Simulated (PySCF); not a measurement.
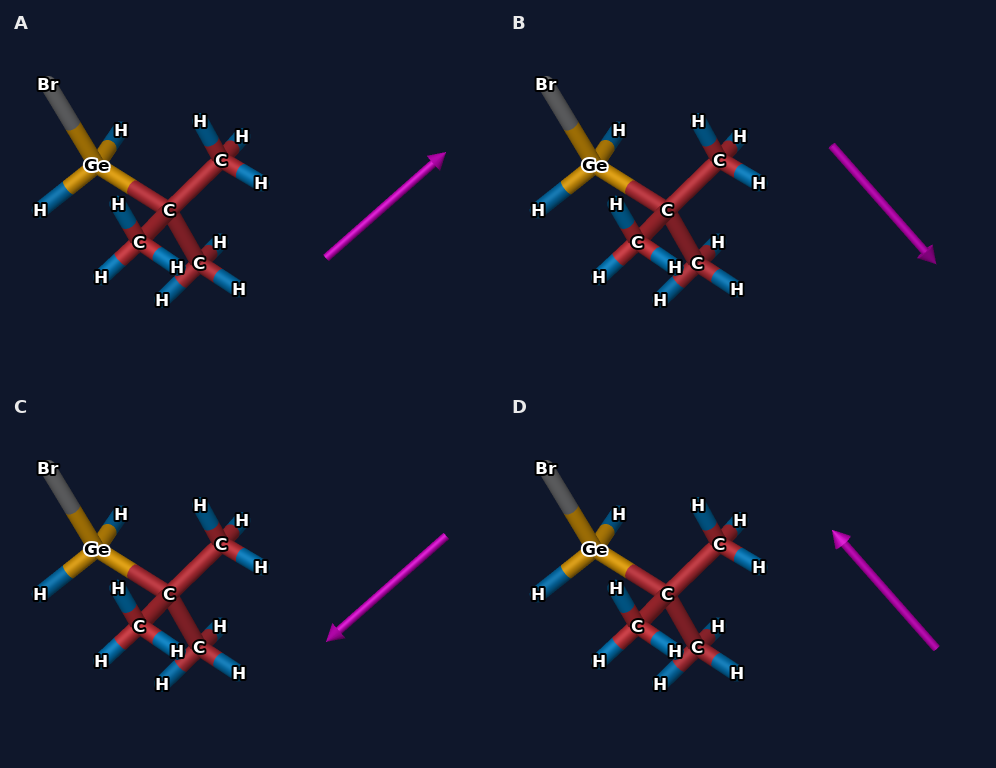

The same molecule four times, each with an arrow. Computed geometry: GFN2-xTB optimisation. No frequency run is at hand to confirm it as a minimum. Method: PBE0/def2-SVPD, gas phase (PySCF 2.14.0).

Which arrow points along the dipole moment, from the negative to the positive end?

B. The dipole moment is 2.58 D.

The geometry is semi-empirical. Around Br, Ge such bond lengths and angles can be off by a tenth of an ångström or more and by several degrees, and values that hang on the shape move with them.

Timing: the TDDFT PBE0/def2-SVPD run behind this (17 atoms in its input) took 71 s of wall time on one thread (processor not recorded).
